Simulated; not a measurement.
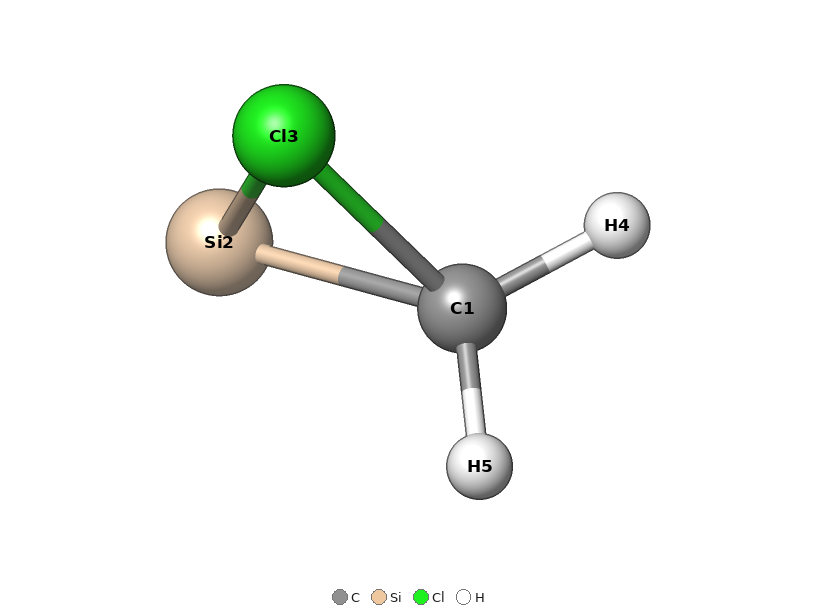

The atoms are numbered. State: charge +1, singlet. The computed structure is the end point of a PBE-D4/def2-SVP optimisation. No frequency run is at hand to confirm it as a minimum.

Give these bond angles: Si2–C1–Cl3, Si2–C1–H4, Cl3–C1–H4, H4–C1–H5, C1–Si2–Cl3, C1–Cl3–Si2.

```csv
angle,degrees
Si2–C1–Cl3,73.7
Si2–C1–H4,121.5
Cl3–C1–H4,108.8
H4–C1–H5,112.9
C1–Si2–Cl3,52.6
C1–Cl3–Si2,53.7
```

Timing: the run behind this (5 atoms in its input) needed 6.5 s (wall time) on 2 threads of Arm Neoverse V1. The host was shared, and the program was a development build.
